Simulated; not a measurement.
## One crystal, many levels of theory: NaScSe2 (I-III-VI2 or I-V-VI2 ordering, started on the rocksalt lattice) (I4_1/amd)

Aim: the gap of NaScSe2 (I-III-VI2 or I-V-VI2 ordering, started on the rocksalt lattice) (I4_1/amd) at several levels of theory on one structure, with the time that each takes.

Method: density functionals, hybrids and G0W0, plane waves, PAW.

The structure was built from a prototype and need not be the compound's stable phase.

## (1) Set-up

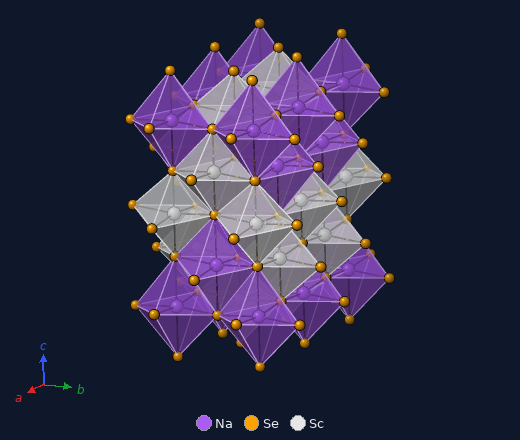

The starting structure, seen slightly off an axis (sodium purple, selenium orange, scandium white). 2×1×1 cells are drawn. This picture shows the conventional cell, with its axes. Some periodic images of atoms are drawn too.

The structure was relaxed with PBE. The runs that relaxed it are not among those shown. The default PAW set here is soft_2. Its files were made with PBE.

## (2) PBE on the 6×6×6 mesh

Levels along a band path and on the mesh show where this functional puts the band edges.

This step: DFT, PBE, plane waves, PAW.

Input file input.yaml:

```yaml
crystal:
  lattice:
    - [-2.8089257967, 2.8089257967, 5.8067233058]
    - [2.8089257967, -2.8089257967, 5.8067233058]
    - [2.8089257967, 2.8089257967, -5.8067233058]
  atoms:
    - { symbol: Na, position: [0.75, 0.25, 0.5] }
    - { symbol: Se, position: [0.4804907752, -0.0195092248, 0.5] }
    - { symbol: Na, position: [0.0, 0.0, 0.0] }
    - { symbol: Se, position: [0.7304907752, 0.7304907752, 0.0] }
    - { symbol: Sc, position: [0.25, 0.75, 0.5] }
    - { symbol: Se, position: [0.0195092248, 0.5195092248, 0.5] }
    - { symbol: Sc, position: [0.5, 0.5, 0.0] }
    - { symbol: Se, position: [0.2695092248, 0.2695092248, 0.0] }
kpoints:
  mp_grid: { grid: [6, 6, 6] }
  band_path:
    path:
      - [[0.0, 0.0, 0.0], [0.0, 0.0, 0.5], [0.25, 0.25, 0.25], [0.0, 0.5, 0.0], [0.0, 0.0, 0.0], [0.5, 0.5, -0.5], [0.3125, 0.6875, -0.3125]]
      - [[-0.3125, 0.3125, 0.3125], [0.0, 0.0, 0.0]]
      - [[0.0, 0.0, 0.5], [-0.125, 0.125, 0.5]]
      - [[0.5, 0.5, -0.125], [0.5, 0.5, -0.5]]
    npoints: 10
hamiltonian:
  xc: pbe
scf:
  occupations: { method: fermi_dirac, width: 0.02 }
  n_extra_bands: 6
output:
  eigenvalues: true
  forces: true
  stress: true
  write_density: true
  write_potential: true
  elf: true
  volumetric_format: npy
```

Run with:

```console
> dft run input.yaml --threads 4 --pin off --max-ram 17510MiB --backend cpu --events-out ev --progress --plain --runs-dir out
```

Numbers of over 12 decimals in the logs are rounded to 6 here.

The log of the run:

```text
scf.n_extra_bands = 6 over 52 filled bands (N_el = 104.0): the run solves 58 bands
Engine: dft, aarch64-unknown-linux-gnu
Pseudopotentials: kind: paw
Pseudopotential: Na, paw, valence charge 9, recommended cutoff 420 eV (normal), Na.paw
Pseudopotential: Se, paw, valence charge 16, recommended cutoff 420 eV (normal), Se.paw
Pseudopotential: Sc, paw, valence charge 11, recommended cutoff 420 eV (normal), Sc.paw
Functional definition: PBE
  parameter kappa = 0.804
  parameter beta = 0.066725
  exchange = pbe_x(kappa = kappa, mu = beta*pi^2/3)
  correlation = pbe_c(beta = beta)
Crystal: 8 atoms, lattice volume = 183.262 Å³
Basis set: ecut = 420 eV, 3579 PW (Γ), exchange–correlation on 96×96×96 points (8 copies of the dense FFT grid, shifted against one another)
Bands: 58, of which v1, the nominal top of the filled ones, is band 52 counted from 1 (51 counted from 0)
Symmetry: 16 space group operations
Space group: I41/amd (ITA 141), of the structure as read, at distance tolerance 5.7e-5 Å
k-points: 30 of 216
Non-local potential: Na, projectors of the file, l = 0: 3, l = 1: 2, l = 2: 1
Non-local potential: Se, projectors of the file, l = 0: 2, l = 1: 2, l = 2: 3, l = 3: 1
Non-local potential: Sc, projectors of the file, l = 0: 3, l = 1: 2, l = 2: 3, l = 3: 1
PAW form: soft (Blöchl's): semilocal exchange-correlation on the pseudo side does not see the compensation charge
PAW one-centre angular grid: Na, 110 points (default); XC on 64 Gauss nodes
PAW one-centre angular grid: Se, 590 points (default); XC on 64 Gauss nodes
PAW one-centre angular grid: Sc, 590 points (default); XC on 64 Gauss nodes
Initial density: superposition of atomic densities (neutral atoms: chi_scale 0, normalization atom), corrected by the library's trained network
Initial wavefunctions: pseudopotential atomic-orbital guess
Functional: x = pbe(κ = 0.804, μ = 0.219515), c = pbe(β = 0.066725)
SCF iter   1: F=—  HF=-29132.819637 eV  |F-HF|=—  |Δ(HF+E_count)|=         —  Δρ=1.14e-3  dr2=1.65e-3  ethr=1.77e-3  ⟨swp⟩=5.9  Hψ=5994  notcnv=0
preconditioner: auto → Resta (q_TF=auto, 2.482 Å⁻¹)  ε∞=6.5  [insulator: Δε(μ)=1.159 eV  Ē_g=6.632 eV  σ=0.020 eV  W_gap=1.00  n_scr=36 (ndim 8)  ℏωp=15.5 eV  f_vac=0.018  D(μ)=0.00/eV (n_scr^D=0)  ε∞_Penn≈6.5]
SCF iter   2: F=—  HF=-29132.820318 eV  |F-HF|=—  |Δ(HF+E_count)|=   6.81e-4  Δρ=6.14e-4  dr2=3.94e-4  ethr=1.58e-6  ⟨swp⟩=2.0  Hψ=3789  notcnv=0  defer=49
SCF iter   3: F=—  HF=-29132.820535 eV  |F-HF|=—  |Δ(HF+E_count)|=   2.18e-4  Δρ=3.11e-4  dr2=1.08e-4  ethr=3.79e-7  ⟨swp⟩=2.0  Hψ=3130  notcnv=0  defer=49
SCF iter   4: F=—  HF=-29132.820637 eV  |F-HF|=—  |Δ(HF+E_count)|=   1.02e-4  Δρ=5.32e-5  dr2=5.97e-6  ethr=1.04e-7  ⟨swp⟩=2.0  Hψ=2171  notcnv=0  defer=49
SCF iter   5: F=—  HF=-29132.820627 eV  |F-HF|=—  |Δ(HF+E_count)|=   1.02e-5  Δρ=2.00e-5  dr2=9.69e-7  ethr=5.74e-9  ⟨swp⟩=2.0  Hψ=2531  notcnv=0  defer=49
SCF iter   6: F=-29132.820628 eV  HF=-29132.820628 eV  |F-HF|=9.23e-8  |Δ(HF+E_count)|=   4.95e-7  Δρ=5.83e-6  dr2=6.65e-8  ethr=9.62e-11  ⟨swp⟩=7.9  Hψ=11907  notcnv=0
SCF 1 converged in 6 iterations: F = -29132.820628 eV  dr2 = 6.65e-8
[...]
NSCF: frozen V_eff on 94 k-points
SCF converged after 6 iterations
Free energy (F): -29132.820628 eV
Harris-Foulkes:  -29132.820628 eV  (|F-HF|=9.23e-8)
Internal energy: -29132.820628 eV  (E = F + TS)
E sigma→0 (E₀):  -29132.820628 eV
Fermi energy:    7.632052 eV
--- Per-component energies (eV) ---
  E_band       = -2267.425969
  E_kinetic    = 1242.028355
  E_local      = -13884.466004  (includes V_loc(G=0)·N_el)
  E_nonlocal   = -1995.162405
  E_hartree    = 6278.505598
  E_xc         = -709.006730
  E_vxc        = -758.539914  (∫ρ·V_xc dr)
  E_paw        = -10078.169414  (= ΣΔE_a)
  E_vpaw       = 571.680146  (= ΣTr[D̂ρ^β])
  E_aug_tail   = -0.002417  (compensation charges beyond the density's cutoff)
  E_ewald      = -9986.547610
  E_smearing   = -0.000000  (= −TS)
  E_closure    = -0.000000  (closes the sum)
  Σ components = -29132.820628   (vs F -29132.820628, Δ=0.00e0)
--- Forces (eV/Å), atoms counted from 1 ---
  atom   1  Na    -0.00000000    -0.00000000    -0.00000000
  atom   2  Se    -0.00000000    -0.00000000    -0.00016926
  atom   3  Na     0.00000000     0.00000000     0.00000000
  atom   4  Se    -0.00000000     0.00000000    -0.00016926
  atom   5  Sc     0.00000000     0.00000000    -0.00000000
  atom   6  Se     0.00000000     0.00000000     0.00016926
  atom   7  Sc    -0.00000000    -0.00000000     0.00000000
  atom   8  Se     0.00000000     0.00000000     0.00016926
  max |Σ_I F_I| component: 4.34e-19 eV/Å
--- Stress (GPa, compression-positive) ---
       -0.019349      -0.000000      -0.000000
       -0.000000      -0.019349       0.000000
       -0.000000      -0.000000      -0.011511
  P = ⅓ Tr σ = -0.0167 GPa (-0.167 kbar)
--- Band table (eV; the first three rows and the last of 30) ---
  k-point 0: bands = [... 48 lower, 6.0824, 7.0367, 7.0367, 7.0544, 8.2007, 9.0102, 9.0212, 9.0212, ... 2 higher]
  k-point 1: bands = [... 48 lower, 6.0496, 6.1414, 6.6631, 6.7945, 8.7113, 9.0190, 9.0467, 9.1913, ... 2 higher]
  k-point 2: bands = [... 48 lower, 5.5924, 6.0297, 6.4651, 6.5827, 9.1180, 9.3850, 9.3860, 9.4874, ... 2 higher]
  k-point 29: bands = [... 48 lower, 5.8505, 5.8505, 6.4057, 6.4057, 8.5881, 8.5881, 8.8764, 8.8764, ... 2 higher]
```

Wall time 16 s (4 threads of Arm Neoverse V1, shared host); peak memory 0.94 GiB.

This step gave:

- pressure: -0.01674 GPa
- filled bands: 52
- gap: 1.146 eV
- valence top at: Γ
- conduction bottom at: Γ
- least direct gap: 1.146 eV

Over mesh and path the gap is 1.146 eV, direct, at k = Γ.

## (3) PBE+SOC on the 6×6×6 mesh

This run has two-component orbitals with spin-orbit coupling.

This step: DFT, PBE with spin-orbit coupling, plane waves, PAW.

input.yaml, the sections that differ from step 2:

```yaml
kpoints:
  mp_grid: { grid: [6, 6, 6] }
  band_path:
    path:
      - [0.0, 0.0, 0.0]
      - [0.0, 0.0, 0.5]
      - [0.25, 0.25, 0.25]
      - [0.0, 0.5, 0.0]
      - [0.5, 0.5, -0.5]
      - [0.3125, 0.6875, -0.3125]
      - [-0.3125, 0.3125, 0.3125]
      - [-0.125, 0.125, 0.5]
    npoints: 1
scf:
  occupations: { method: fermi_dirac, width: 0.02 }
  n_extra_bands: 12
magnetization:
  noncollinear: true
  spin_orbit: true
# crystal, hamiltonian, output: as in step 2
```

The log of the run:

```text
[...]
non-collinear run that drives no moment, with spin-orbit: no starting moment large enough to seed its density (crystal.atoms[].spin), no starting occupations that ask for one, no magnetisation constraint and no magnetic field, so the semilocal B_xc is pinned to zero
Crystal: 8 atoms, lattice volume = 183.262 Å³
Basis set: ecut = 420 eV, 3579 PW (Γ), exchange–correlation on 96×96×96 points (8 copies of the dense FFT grid, shifted against one another)
Bands: 116, of which v1, the nominal top of the filled ones, is band 104 counted from 1 (103 counted from 0)
Symmetry: 16 space group operations + 16 with time reversal
[...]
k-points: 30 of 216
Projection manifold: j_resolved (fully-relativistic pseudo-atomic orbitals)
[...]
atom   4  Se    -0.00000000    -0.00000000     0.00093175
  atom   5  Sc     0.00000000     0.00000000    -0.00000000
  atom   6  Se     0.00000000    -0.00000000    -0.00093175
  atom   7  Sc    -0.00000000    -0.00000000     0.00000000
  atom   8  Se     0.00000000     0.00000000    -0.00093175
  max |Σ_I F_I| component: 1.01e-18 eV/Å
--- Stress (GPa, compression-positive) ---
       -0.013597      -0.000000      -0.000000
       -0.000000      -0.013597       0.000000
       -0.000000       0.000000      -0.002106
  P = ⅓ Tr σ = -0.0098 GPa (-0.098 kbar)
--- Band table (eV; the first three rows and the last of 30) ---
  k-point 0: bands = [... 100 lower, 7.1710, 7.1710, 7.1865, 7.1865, 8.2018, 8.2018, 9.0085, 9.0085, ... 8 higher]
  k-point 1: bands = [... 100 lower, 6.6263, 6.6263, 6.8672, 6.8672, 8.7126, 8.7126, 9.0164, 9.0164, ... 8 higher]
  k-point 2: bands = [... 100 lower, 6.4750, 6.4750, 6.5984, 6.5984, 9.1194, 9.1194, 9.3851, 9.3851, ... 8 higher]
  k-point 29: bands = [... 100 lower, 6.4226, 6.4226, 6.4226, 6.4226, 8.5893, 8.5893, 8.5893, 8.5893, ... 8 higher]
[key lines of the parts left out:]
SCF converged after 10 iterations
Magnetization: |M| = 0.0000 μB,  M = (+0.0000, +0.0000, +0.0000) μB
Free energy (F): -29133.625489 eV
Fermi energy:    7.696406 eV
```

Run time: 83 s. Hardware: 4 threads; peak memory 2.1 GiB; 5.4 min of CPU time.

Numbers from this step:

```
pressure             : -0.009766 GPa
gap                  : 1.015 eV
valence top at       : Γ
conduction bottom at : Γ
least direct gap     : 1.015 eV
```

Over mesh and listed points the gap is 1.015 eV, direct, at k = Γ. PBE+SOC against PBE: 1.015 − 1.146 = −0.131 eV, with the same mesh, set of files (read in its fully relativistic form for the spin-orbit run) and cutoff, and both edges at the same k points. The spin-orbit run sees mesh and listed points alone, so its gap is an upper bound: the coupling can move an edge off these points, and the change over the zone, its sign included where it is small, is not known.

## (4) HSE06 on the 4×4×4 mesh

HSE06 mixes in a quarter of exact exchange at short range.

This step: DFT, HSE06, plane waves, PAW.

input.yaml: that of step 3 with these lines changed.

```diff
@@ -15,3 +15,3 @@
 kpoints:
-  mp_grid: { grid: [6, 6, 6] }
+  mp_grid: { grid: [4, 4, 4] }
   band_path:
@@ -28,16 +28,7 @@
 hamiltonian:
-  xc: pbe
+  xc: hse06
 scf:
-  occupations: { method: fermi_dirac, width: 0.02 }
-  n_extra_bands: 12
-magnetization:
-  noncollinear: true
-  spin_orbit: true
+  occupations: { method: fixed }
+  n_extra_bands: 6
 output:
   eigenvalues: true
-  forces: true
-  stress: true
-  write_density: true
-  write_potential: true
-  elf: true
-  volumetric_format: npy
```

The log of the run:

```text
[...]
davidson cushion auto → on  (no smearing: the cushion is to keep the highest requested band from converging to the state above it; pin scf.eigensolver.cushion to override)
Crystal: 8 atoms, lattice volume = 183.262 Å³
Basis set: ecut = 420 eV, 3579 PW (Γ)
Bands: 58, of which v1, the nominal top of the filled ones, is band 52 counted from 1 (51 counted from 0)
Symmetry: 16 space group operations
[...]
k-points: 13 of 64
[...]
Fermi energy:    6.533029 eV
[...]
--- Band table (eV; the first three rows and the last of 13) ---
  k-point 0: bands = [... 48 lower, 5.4618, 6.5255, 6.5330, 6.5330, 8.6047, 9.5597, 9.5597, 9.6115, ... 2 higher]
  k-point 1: bands = [... 48 lower, 4.8572, 5.6293, 5.9286, 5.9843, 9.5123, 9.7177, 9.7601, 9.9598, ... 2 higher]
  k-point 2: bands = [... 48 lower, 4.9049, 4.9049, 6.2490, 6.2490, 10.0061, 10.0061, 10.3568, 10.3568, ... 2 higher]
  k-point 12: bands = [... 48 lower, 5.2634, 5.2634, 5.8322, 5.8322, 9.0796, 9.0796, 9.2608, 9.2608, ... 2 higher]
[key lines of the parts left out:]
Free energy (F): -29140.525457 eV
```

It took 3.4 min on 4 threads; peak memory 4.4 GiB; 12 min of CPU time.

This step gave:

```yaml
gap: 2.072 eV
valence_top_at: Γ
conduction_bottom_at: Γ
least_direct_gap: 2.072 eV
exact_exchange_fraction: 0.25
```

Over mesh and listed points the gap is 2.072 eV, direct, at k = Γ. HSE06 against PBE: 2.072 − 1.146 = +0.926 eV. The runs also differ in mesh (6×6×6 and 4×4×4), so how much of this comes from the functional alone is not known.

## (5) G0W0@PBE, 4×4×4 mesh, 547 empty bands, screening to 120 eV

G0W0 replaces the xc potential by a self-energy built once from the orbitals of the start. Levels are corrected in the window of bands that the input names, at points of the mesh.

This step: G0W0 on PBE, plane waves, PAW.

input.yaml: that of step 4 with these lines changed.

```diff
@@ -16,19 +16,11 @@
   mp_grid: { grid: [4, 4, 4] }
-  band_path:
-    path:
-      - [0.0, 0.0, 0.0]
-      - [0.0, 0.0, 0.5]
-      - [0.25, 0.25, 0.25]
-      - [0.0, 0.5, 0.0]
-      - [0.5, 0.5, -0.5]
-      - [0.3125, 0.6875, -0.3125]
-      - [-0.3125, 0.3125, 0.3125]
-      - [-0.125, 0.125, 0.5]
-    npoints: 1
 hamiltonian:
-  xc: hse06
+  xc: pbe
 scf:
   occupations: { method: fixed }
-  n_extra_bands: 6
-output:
-  eigenvalues: true
+gw:
+  n_empty_bands: 547
+  ecut_chi: 120.0
+  qp_bands: [v2, c2]
+  qp_kpoints: band_edges
+  screening: { model: contour_deformation }
```

The log of the run:

```text
[...]
Crystal: 8 atoms, lattice volume = 183.262 Å³
Basis set: ecut = 420 eV, 3579 PW (Γ)
Bands: 63, of which v1, the nominal top of the filled ones, is band 52 counted from 1 (51 counted from 0)
Symmetry: 16 space group operations
[...]
k-points: 13 of 64
[...]
2    54      9.3529   -10.0543    -7.1309   -18.1295  0.6633    10.3387    10.2972  root
[...]
12    51      6.4065   -16.9256     1.8091   -14.4486  0.7337     5.7265     5.7387  root
    12    52      6.4065   -16.9256     1.8091   -14.4486  0.7337     5.7265     5.7387  root
    12    53      8.5842    -9.0327    -6.1042   -15.9554  0.6968     9.4247     9.4026  root
    12    54      8.5842    -9.0327    -6.1042   -15.9554  0.6968     9.4247     9.4026  root
[key lines of the parts left out:]
SCF converged after 6 iterations
Free energy (F): -29132.812997 eV
Fermi energy:    7.054951 eV
```

Run time: 17 min. Hardware: 4 threads; peak memory 2.9 GiB.

This step gave:

- bands summed: 599
- RPA ε∞ on this mesh (eigenvalues): 7.269, 8.191, 8.191
- plane waves in the screening matrix: 543
- G0W0 gap over the corrected points: 2.523 eV
- k of the valence top: 0, 0, 0
- k of the conduction bottom: 0, 0, 0
- starting gap on the mesh: 1.142 eV
- Z at the valence top: 0.7481
- Z at the conduction bottom: 0.7138
- least direct G0W0 gap over the corrected points: 2.523 eV

Over 9 of 13 irreducible mesh points the G0W0 gap is 2.523 eV, direct, at k = Γ. The PBE gap of this run on the mesh is 1.142 eV. The two states that bound the G0W0 gap lie that far apart at the start, so the correction of the gap is 2.523 − 1.142 = +1.381 eV.

## (6) The ladder

Each gap is the least one over the points named; times are wall times on shared hosts, not benchmarks. A G0W0 time includes the run's own self-consistent start. Runs with listed points see these and the mesh alone, so an edge that moves elsewhere is missed. Rows marked * are further runs, not shown as steps, whose inputs differ from the G0W0 step on the same start in the columns given; solver thresholds can differ too.

```
    level   mesh       files, cutoff  bands summed, screening                           points  gap (eV)  valence top  conduction bottom  least direct gap (eV)     time
      PBE  6×6×6  soft_2 PAW, 420 eV                        -                    mesh and path     1.146            Γ                  Γ                  1.146     16 s
  PBE+SOC  6×6×6  soft_2 PAW, 420 eV                        -           mesh and listed points     1.015            Γ                  Γ                  1.015     83 s
    HSE06  4×4×4  soft_2 PAW, 420 eV                        -           mesh and listed points     2.072            Γ                  Γ                  2.072  3.4 min
G0W0@PBE*  4×4×4  soft_2 PAW, 420 eV               190, 48 eV  9 of 13 irreducible mesh points     2.358            Γ                  Γ                  2.358  1.9 min
 G0W0@PBE  4×4×4  soft_2 PAW, 420 eV              599, 120 eV  9 of 13 irreducible mesh points     2.523            Γ                  Γ                  2.523   17 min
```

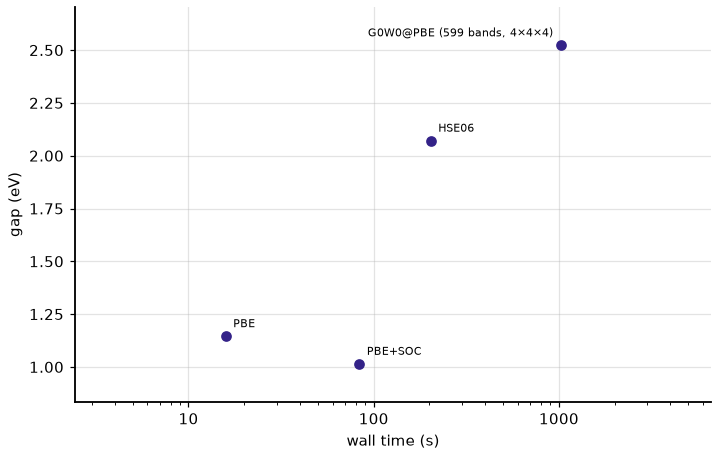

Gap against wall time for the runs shown as steps.

## (7) Outcome

```json
{"PBE, over mesh and path": "1.146 eV", "PBE+SOC, over mesh and listed points": "1.015 eV", "HSE06, over mesh and listed points": "2.072 eV", "G0W0@PBE (599 bands, 4×4×4), over 9 of 13 irreducible mesh points": "2.523 eV", "known limits": "finite bands, screening cutoff and k mesh; no spin-orbit coupling in G0W0"}
```

**Reading.** The rows run from 1.015 eV (PBE+SOC) to 2.523 eV (G0W0@PBE (599 bands, 4×4×4)). They differ in mesh, bands and screening cutoff of G0W0 and the points over which the gap was sought as well as in level, so only pairs that share these are like for like. PBE+SOC against PBE: 1.015 − 1.146 = −0.131 eV, with the same mesh, set of files (read in its fully relativistic form for the spin-orbit run) and cutoff, and both edges at the same k points. The spin-orbit run sees mesh and listed points alone, so its gap is an upper bound: the coupling can move an edge off these points, and the change over the zone, its sign included where it is small, is not known. G0W0@PBE (599 bands, 4×4×4) moves the gap of its own start on the mesh by 2.523 − 1.142 = +1.381 eV, between the same two levels. Both edges that PBE shows over mesh and path lie at k points where levels were corrected. Levels at other points were not corrected, so a lower G0W0 gap elsewhere in the zone is not ruled out. What spin-orbit coupling does to the G0W0 levels was not computed, so no sum with the G0W0 gap is formed. For G0W0@PBE: from 190 bands and 48 eV to 599 bands and 120 eV the gap moves by 2.523 − 2.358 = +0.165 eV; bands and screening cutoff rise together, so their parts are not told apart. Two runs can't test a law of convergence, so the limit is not known. The G0W0 runs are scalar-relativistic. No pair of G0W0 runs that differ in the mesh alone is shown (4×4×4 is a supercell whose nearest images lie 22 Å apart), so the error from the mesh is not known here. G0W0 is shown with one set of atomic data (soft_2 PAW), so the error from the files is not known here.

[Paths, hosts, dates, memory and timing lines, banners, echoed tables and standing remarks are left out of the program output.]

[Logs are printed without paths, hosts, clocks, repeated set-up lines and the standing remarks that a program may print on its own settings, such as how far it seeks lower states.]

[Runs of the session that timed out or met a known fault of the program may be left out.]

[Cells called generated may have been cut or substituted from an entry of the Crystallography Open Database or the Materials Project.]

[Hosts, paths, dates, database ids (printed as entryN), source tags and the programs' standing remarks are cut or masked in the printed files.]

[Where an RPA ε∞ is given, it is that of the G0W0 mesh and is not shown converged in it. Names of k-points follow the symmetry that the program found, which can be lower than the space group named. Band edges on a path are those of the sampled points; other points can move an edge, and change direct to indirect where valleys lie close.]

[Hybrid gaps are those of their k-mesh and are not shown converged in it.]
